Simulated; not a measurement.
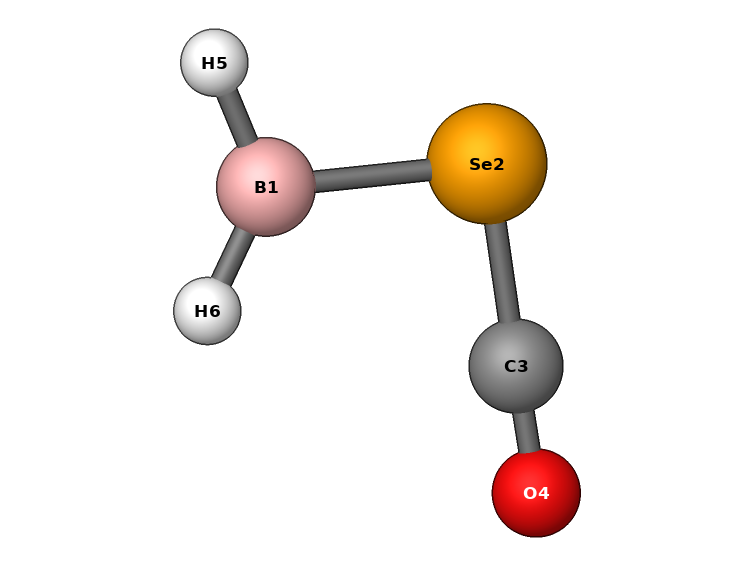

The questions are on Mulliken charges. Charge +1, singlet. The geometry was computed by an optimisation with PBE-D4/def2-SVP. No frequency run is at hand to confirm it as a minimum. Properties computed with RKS PBE-D4/def2-SVP.

Give the Mulliken charges atom by atom.

```tsv
atom	value (e)
B1	0.07
Se2	0.35
C3	0.17
O4	0.17
H5	0.12
H6	0.11
```

Mulliken values depend strongly on the basis set and can even reverse the polarity of a bond.

The run behind this (6 atoms in its input) took 4.3 s (wall time) on 2 threads of AMD EPYC 9R45. The host was shared, and the program was a development build.
